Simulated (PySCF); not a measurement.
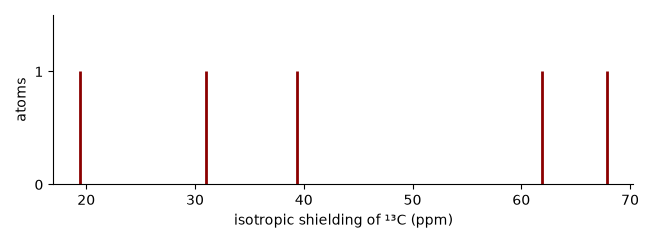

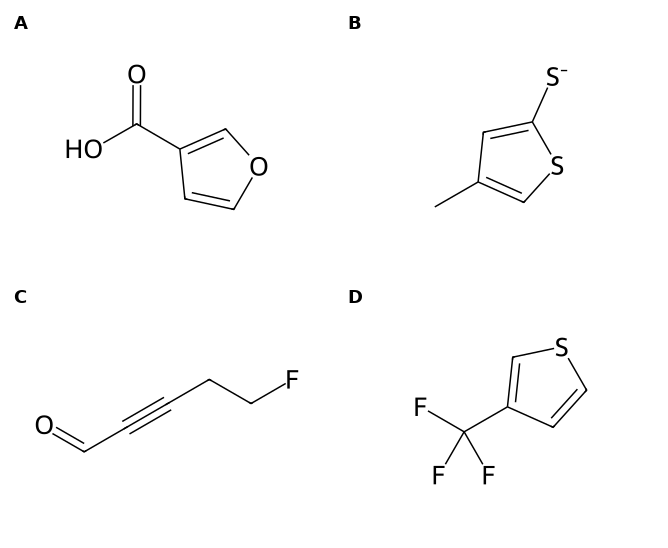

The sticks are computed shieldings of one of the molecules, for one fixed geometry (GFN2-xTB) with near-equal lines merged to their mean. Low shielding means a high chemical shift. Method: GIAO PBE0/pcSseg-1 NMR shielding, non-relativistic, gas phase (PySCF 2.14.0).

> Which molecule gives this pattern?

A, `O=C(O)c1ccoc1`. Its 5 C atoms give lines at 19.4, 31.1, 39.4, 61.9, 67.9 ppm.

Cost: 4 timed runs behind this (PBE0/pcSseg-1 NMR shielding; inputs of 12 atoms) took 18 to 23 s of wall time each, on one thread (processor not recorded).
